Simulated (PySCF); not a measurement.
CH3AlBr: GW calculation

The run: GW calculation of CH3AlBr, multiplicity 2, SMILES [CH3][Al][Br]. Method and program: G0W0 (PBE)/def2-SVP, UKS (PySCF 2.14.0).

The geometry comes from this level: PBE0-D4/def2-TZVP.

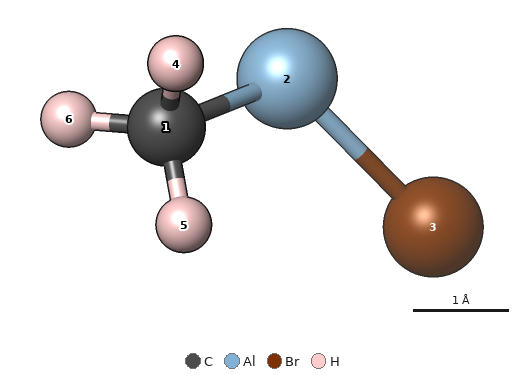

The structure (ball-and-stick view, seen at a tilt; atoms are numbered from 1 in the order of the input). Sticks mark near contacts.

**Input (run.py)**
```python
# [CH3][Al][Br]
from pyscf import gto, dft
from pyscf.gw.ugw_ac import UGWAC

mol = gto.M(
    atom='''
C     -0.740962     0.967918    -0.583169
Al     2.116304    -1.402744    -0.579390
Br     2.572862    -3.979196     2.861234
H     -0.059337     2.913769    -0.725655
H     -1.843995     0.762882     1.150276
H     -1.965126     0.616429    -2.210602
''',
    basis='def2-svp',
    max_memory=1860,
    unit='bohr',
    spin=1,
    verbose=3,
    charge=0,
)

ks = dft.UKS(mol)
ks.xc = 'pbe'
ks.conv_tol = 1e-10
ks.grids.level = 6
ks.kernel()
if not ks.converged:
    ks = ks.newton().run(ks.mo_coeff, ks.mo_occ)

energy = ks.e_tot
print('Final energy', energy)

nocc = mol.nelec[0]
orbs = list(range(max(0, nocc - 2), min(mol.nao, nocc + 2)))
mygw = UGWAC(ks)
mygw.orbs = orbs
mygw.kernel()
for s in range(2):
    print('spin', s)
    for p in orbs:
        print('%4d %12.4f %12.4f' % (p + 1, ks.mo_energy[s][p] * 27.211386, mygw.mo_energy[s][p] * 27.211386))
```

Command:
```bash
OMP_NUM_THREADS=1 python run.py
```

**Log**
```
WARN: HOMO -0.162783061804757 >= LUMO -0.162783061804757

converged SCF energy = -2855.52586437718  <S^2> = 0.7516871  2S+1 = 2.0016864
Final energy -2855.5258643771795

WARN: GW QP energies may not be sorted from min to max

spin 0
  28      -7.0520      -9.6291
  29      -4.6531      -7.0534
  30      -2.2993       0.4151
  31       0.0815       3.0016
spin 1
  28      -6.9256      -9.4688
  29      -3.2362      -0.7621
  30      -1.6633       1.1031
  31       0.4494       3.3187
```

**Key numbers**

| quantity | value |
| --- | --- |
| outcome | converged |
| total energy | −2855.525864 hartree |
| basis functions | 79 |
| ⟨S²⟩ | 0.752 |
| dipole moment | 1.89 D |
| hardware | 1 thread of Intel Xeon @ 2.50GHz (Skylake/Cascade Lake), 16 GiB of memory available, shared host |
| wall time | 34 s |
| peak memory | 0.48 GiB |
